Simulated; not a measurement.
# States layer by layer in bismuthene bilayer

The density of states of bismuthene bilayer, projected onto the atoms of each layer (PBE-D3(BJ), 48 × 48 k-points in the plane). Symbols along the top name the layers, the dashed line is the Fermi level. The brightest or darkest 1 % of values share one colour.

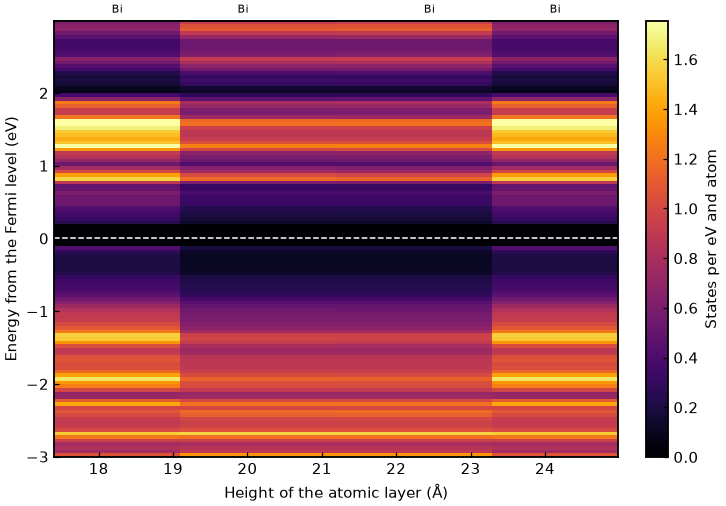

Within 1 eV of the Fermi level the Bi layers at 18.2 and 24.1 Å have the most states, 0.44 per eV and atom, and the Bi layers at 19.9 and 22.4 Å the fewest, 0.28. Spin–orbit coupling is left out. The sheet is a model: the run doesn't tell whether it can be made.

Values given without a source come from calculations.

Cost of the run (SCF, bands and DOS, PBE-D3(BJ), Bi, 4 atoms, k-mesh 48×48×1, cutoff 420 eV): 3.8 min of wall time on 4 threads of Arm Neoverse V2, shared host.
